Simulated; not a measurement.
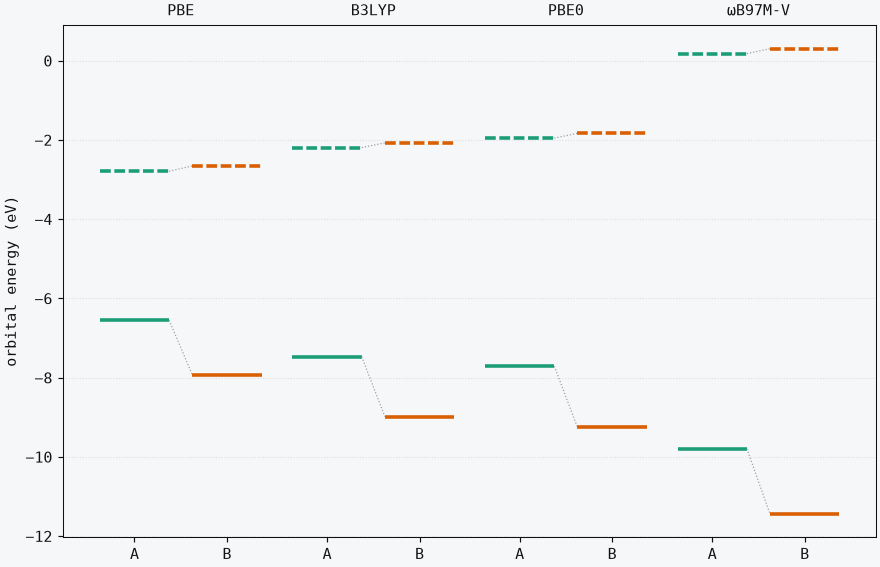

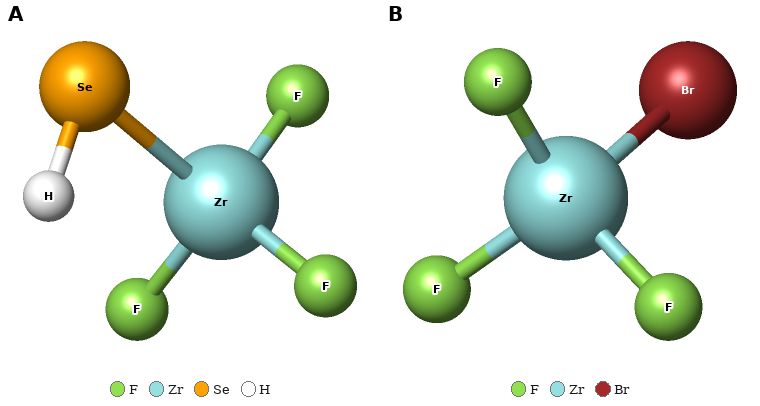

One change: A, ZrHSeF₃ (SMILES [F][Zr]([F])([F])[SeH]), becomes B, ZrBrF₃ (SMILES [F][Zr]([F])([F])[Br]). SeH on Zr is replaced by Br. HOMO (solid) and LUMO (dashed) computed in def2-TZVPP at PBE0-D4/def2-TZVP geometries, both minima by their frequencies, gas phase. Empty levels above zero depend strongly on the basis.

Q: What does the change do to HOMO and LUMO?

A: PBE: the HOMO falls by 1.37 eV, the LUMO rises by 0.13 eV, and the separation goes from 3.76 to 5.27 eV. B3LYP: the HOMO falls by 1.51 eV, the LUMO rises by 0.12 eV, and the separation goes from 5.28 to 6.91 eV. PBE0: the HOMO falls by 1.54 eV, the LUMO rises by 0.12 eV, and the separation goes from 5.76 to 7.42 eV. ωB97M-V: the HOMO falls by 1.64 eV, the LUMO rises by 0.12 eV, and the separation goes from 9.98 to 11.74 eV.

Q: Do the functionals agree on the effect?

A: They agree on the direction for both levels; the HOMO shift lies between −1.64 and −1.37 eV and the LUMO shift between 0.12 and 0.13 eV, while the separations themselves differ by up to 6.5 eV between functionals.

Known limits of this run: core potentials past krypton.
